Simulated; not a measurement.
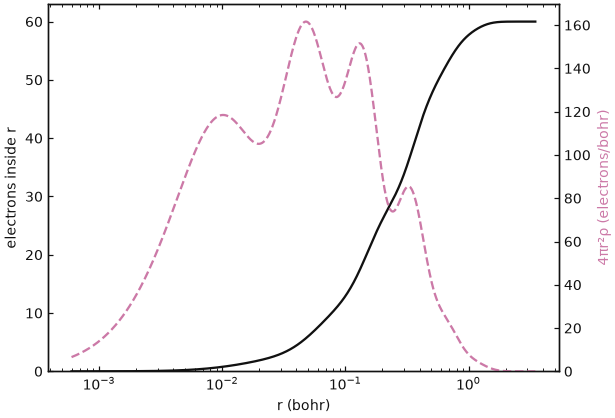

Po²⁴⁺ (Z = 84, 60 electrons); electrons: [Xe] 4f4 6s2 (high spin). All numbers are computed, not measured: scalar-relativistic Kohn-Sham, PBE, spin-polarised, spherical densities, finite nucleus (the in-house radial solver).

The plot shows the number of electrons inside radius r (solid) and the radial density 4πr²ρ (dashed).

Question: What does the plot show?

Answer: The count levels off at 60 electrons. Half of them lie within 0.250 bohr, 90 % within 0.725 bohr and 99 % within 1.35 bohr. The radial density has minima at 0.0197, 0.0845 and 0.243 bohr, where the count stands at 1.9, 10.9 and 29.4; these part the shells that the density resolves.

Run time: the run behind this took 0.28 s (wall time) on one thread (processor not recorded).
